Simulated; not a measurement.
# Layer-resolved density of states of four layers of alpha-Al₂Se₃ ferroelectric layer

The density of states of four layers of alpha-Al₂Se₃ ferroelectric layer, projected onto the atoms of each layer (PBE-D3(BJ), 12 × 12 k-points in the plane). Symbols along the top name the layers, the dashed line is the Fermi level. The brightest or darkest 1 % of values share one colour.

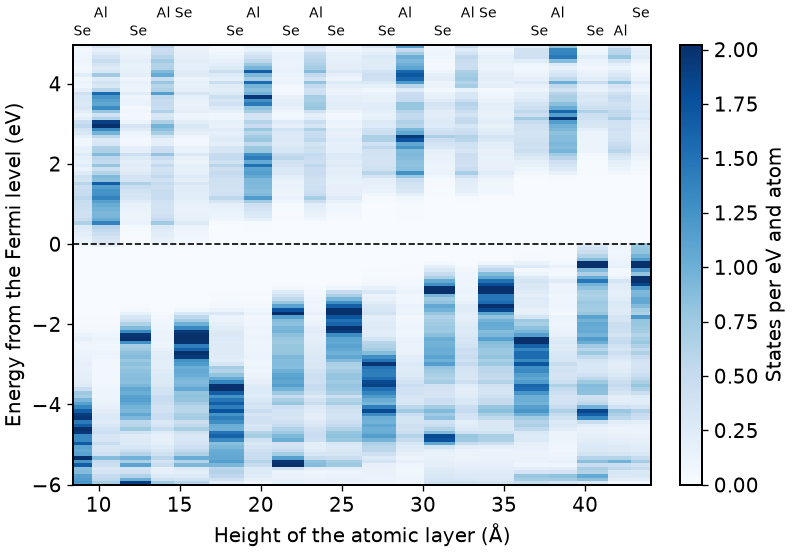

Within 1 eV of the Fermi level the Se layer at 43.4 Å has the most states, 0.97 per eV and atom, and several layers, among them the Se one at 21.9 Å, the fewest, 0.00. Whether such a sheet can be made isn't tested here.

Values given without a source come from calculations.

Run time: 4.4 min on 4 threads of Arm Neoverse V1, shared host (SCF, bands and DOS, PBE-D3(BJ), Al2Se3, 20 atoms, k-mesh 12×12×1, cutoff 420 eV).
